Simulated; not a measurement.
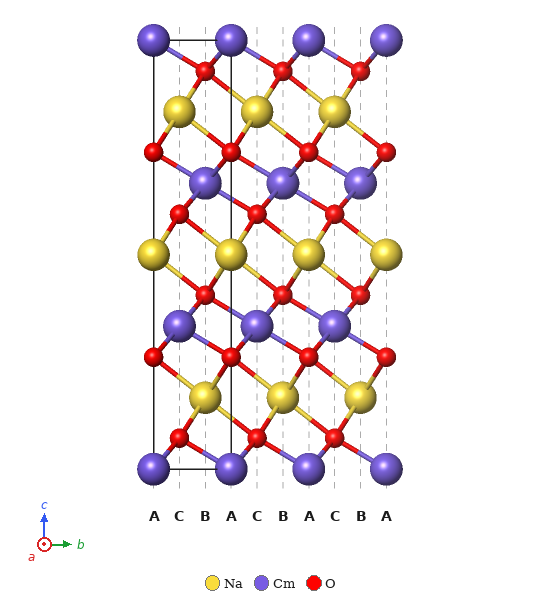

Projection along an edge of the hexagonal mesh, stacking direction c upwards. The dashed lines mark the three columns A (0, 0), B (1/3, 2/3) and C (2/3, 1/3). The sequence starts with the first layer at or above the cell's origin.

NaCmO2 (space group R-3m, No. 166). Coordinates: coordinates from a relaxation at fixed volume with DFT PBE, scalar-relativistic, plane waves, PAW; the starting structure was generated, so it need not be a known form of this composition.

List the layers of one repeat.

Answer. Cm(A) – O(C) – Na(B) – O(A) – Cm(C) – O(B) – Na(A) – O(C) – Cm(B) – O(A) – Na(C) – O(B) (twelve layers in 16.97 Å).

How are the O layers alone stacked?

Answer. O layers alone: CABCAB, the cubic close-packed type.

Which positions between or in the O layers do the other atoms fill?

Answer. Na: three octahedral sites; Cm: three octahedral sites (per hexagonal cell).

What short polytype symbol fits?

Answer. Polytype symbol O3, Delmas's symbol (site of Na and number of slabs in the repeat).

Timing: a run of the PBE fixed-volume relaxation behind this (4 atoms in its input) took 73 s on 2 threads (processor not recorded). The program was a development build.
